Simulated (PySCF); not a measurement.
**FCI/STO-3G run of MgO (magnesium oxide)**

Aim: the vertical singlet–triplet gap of MgO (magnesium oxide) at FCI/STO-3G, from 2 runs. The job is set up through a Python script.

The results are computed with PySCF 2.14.0.

21 further runs of the same task are left out: 7 that didn't finish, 14 set aside as unsound or not needed.

### 1 The structure to begin with

MgO: 2 atoms, total charge 0, spin state singlet. As SMILES, `[O]=[Mg]`. The shape comes from GFN2-xTB, which is rough for such elements, and wasn't checked as a minimum.

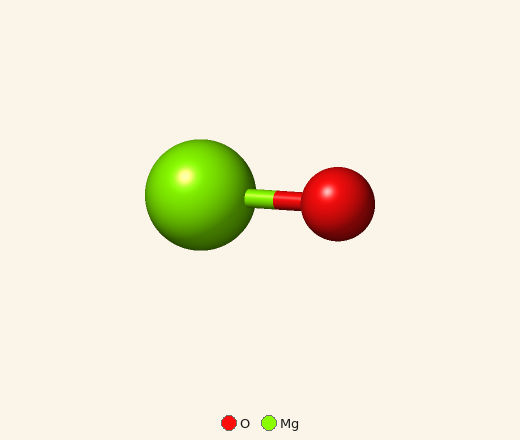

Viewed from a chosen angle; oxygen red, magnesium green.

### 2 The energy at FCI/STO-3G

File input.py:

```python
from pyscf import gto, scf, mcscf

molecule = gto.Mole()
molecule.atom = '''
O      0.000000     0.000000     0.000000
Mg     0.000000     0.000000     3.102874
'''
molecule.unit = 'bohr'
molecule.verbose = 3
molecule.max_memory = 1860
molecule.basis = 'sto-3g'
molecule.build()

mf = scf.RHF(molecule)
mf.conv_tol = 1e-10
mf.kernel()
if not mf.converged:
    mf = mf.newton().run(mf.mo_coeff, mf.mo_occ)

cas = mcscf.CASCI(mf, mf.mo_coeff.shape[-1] - 2, (molecule.nelec[0] - 2, molecule.nelec[1] - 2))  # full CI above the frozen core
cas.fix_spin_(ss=0.0)
cas.kernel()
energy = cas.e_tot
print('E = %.10f Eh' % energy)
```

Run with:

```sh
$ OMP_NUM_THREADS=1 python input.py
```

Standard output:

```text
converged SCF energy = -270.769324241224
CASCI E = -270.906925756469  E(CI) = -96.6707107748095  S^2 = 0.0000000
E = -270.9069257565 Eh
```

It took 6 s on 1 thread of Arm Neoverse V2, shared host; peak memory 0.17 GiB.

### 3 The triplet at the same level

File job.py:

```python
from pyscf import gto, mcscf

mol = gto.M(
    atom='''
O      0.000000     0.000000     0.000000
Mg     0.000000     0.000000     3.102874
''',
    unit='bohr',
    basis='sto-3g',
    max_memory=1860,
    verbose=3,
    spin=2,
)

mf = mol.ROHF()
mf.conv_tol = 1e-10
mf.kernel()
if not mf.converged:
    mf = mf.newton().run(mf.mo_coeff, mf.mo_occ)

cas = mcscf.CASCI(mf, mf.mo_coeff.shape[-1] - 2, (mol.nelec[0] - 2, mol.nelec[1] - 2))  # full CI above the frozen core
cas.fix_spin_(ss=2.0)
cas.kernel()
etot = cas.e_tot
print('Final energy', etot)
```

Run with:

```sh
$ OMP_NUM_THREADS=1 python job.py
```

Standard output:

```text
converged SCF energy = -270.847710929675
CASCI E = -270.894104261092  E(CI) = -96.6579772179419  S^2 = 2.0000000
Final energy -270.8941042610916
```

Wall time 3.6 s (1 thread of Arm Neoverse V2, shared host); peak memory 0.15 GiB.

### 4 Results

At FCI/STO-3G, 2 core orbitals frozen:

| quantity | value |
| --- | --- |
| singlet: total energy | -270.90693 Eh |
| singlet: dipole moment (Hartree–Fock density) | 5.22 D |
| singlet: HOMO energy (Hartree–Fock orbitals) | -3.12 eV |
| singlet: LUMO energy (Hartree–Fock orbitals) | 8.16 eV |
| singlet: HOMO–LUMO gap (Hartree–Fock orbitals) | 11.28 eV |
| singlet: correlation energy (2 core orbitals frozen) | -137.6 mEh |
| triplet: total energy | -270.89410 Eh |
| triplet: dipole moment (Hartree–Fock density) | 3.25 D |
| triplet: correlation energy (2 core orbitals frozen) | -46.4 mEh |
| vertical energy of the triplet above the singlet | 0.349 eV |

At this shape the triplet lies 0.35 eV (8.0 kcal/mol) above the singlet. In a minimal basis such a difference can be off by several eV, whatever the method.
